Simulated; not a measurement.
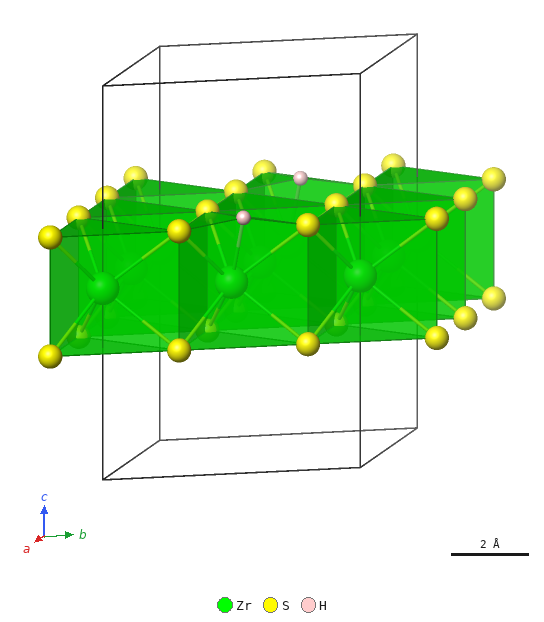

*The input geometry (polyhedral view of the cell of the calculation, with the vacuum cut short, seen slightly off an axis; polyhedra are completed across the faces of the cell).*

## Single-point calculation of Zr4HS8

- system: Zr4HS8 (slab, 13 atoms in the cell)
- method: DFT, PBE, dispersion d3bj, plane waves, PAW, PAW set soft_1

**The input**
```yaml
crystal:
  lattice:
    - [7.0834465089, 0.0, 0.0]
    - [-3.5417232544, 6.134444623, 0.0]
    - [0.0, 0.0, 18.6514112421]
  atoms:
    - { symbol: Xx, position: [0.0, 0.0, 0.2989428279] }
    - { symbol: Zr, position: [0.0, 0.5, 0.2989428279] }
    - { symbol: Zr, position: [0.5, 0.0, 0.2989428279] }
    - { symbol: Zr, position: [0.5, 0.5, 0.2989428279] }
    - { symbol: S, position: [0.1666666667, 0.3333333334, 0.3834246722] }
    - { symbol: S, position: [0.1666666667, 0.8333333334, 0.3834246722] }
    - { symbol: S, position: [0.6666666667, 0.3333333334, 0.3834246722] }
    - { symbol: S, position: [0.6666666667, 0.8333333334, 0.3834246722] }
    - { symbol: S, position: [0.1666666667, 0.3333333334, 0.2144609836] }
    - { symbol: S, position: [0.1666666667, 0.8333333334, 0.2144609836] }
    - { symbol: S, position: [0.6666666667, 0.3333333334, 0.2144609836] }
    - { symbol: S, position: [0.6666666667, 0.8333333334, 0.2144609836] }
    - { symbol: H, position: [0.1666666667, 0.5833333334, 0.3980477475], spin: 1.0 }
basis:
  ecutwfc: 420
kpoints:
  mp_grid: { grid: [6, 6, 1] }
hamiltonian:
  xc: pbe
  pseudopotentials: { kind: paw, paw: { folder: soft_1 } }
  dispersion: d3bj
scf:
  occupations: { method: gaussian, width: 0.05 }
  max_iter: 60
output:
  forces: true
  eigenvalues: true
magnetization:
  spin_polarized: true
efield:
  axis: 3
  dipole_correction: true
  ramp_width: 0.04
```

Machine: 4 threads of Arm Neoverse N1, 24 GiB of memory available, shared host.

Launched with:
```bash
dft run input.yaml --threads 4 --pin off --max-ram 12288MiB --backend cpu --events-out ev --progress --plain --runs-dir out
```

**What the program printed**
```
Error: YAML parse error: error: line 7 column 17: `Xx` is not an element symbol (H … Og, case-exact)
 --> <input>:7:17
  |
5 |     - [0.0, 0.0, 18.6514112421]
6 |   atoms:
7 |     - { symbol: Xx, position: [0.0, 0.0, 0.2989428279] }
  |                 ^ `Xx` is not an element symbol (H … Og, case-exact)
8 |     - { symbol: Zr, position: [0.0, 0.5, 0.2989428279] }
9 |     - { symbol: Zr, position: [0.5, 0.0, 0.2989428279] }
  |
```

**What the run reported**

| quantity | value |
| --- | --- |
| outcome | refused by the program |

A setting was made wrong on purpose: an unknown element (`crystal.atoms[0].symbol`). The program refused the input: “YAML parse error: error: line 7 column 17: `Xx` is not an element symbol (H … Og, case-exact) --> <input>:7:17 | 5 | - [0.0, 0.0, 18.6514112421] 6 | atoms: 7 | - { symbol: Xx, position: [0.0, 0.0, 0.2989428279] } | ^ `Xx` is not an element symbol (H … Og, case-exact) 8 | - { symbol: Zr, position: [0.0, 0.5, …”

Timing: the run behind this (13 atoms in its input) lasted 0.03 s of wall time on 4 threads of Arm Neoverse N1. The machine was shared, so the time is rough. The program was a development build.
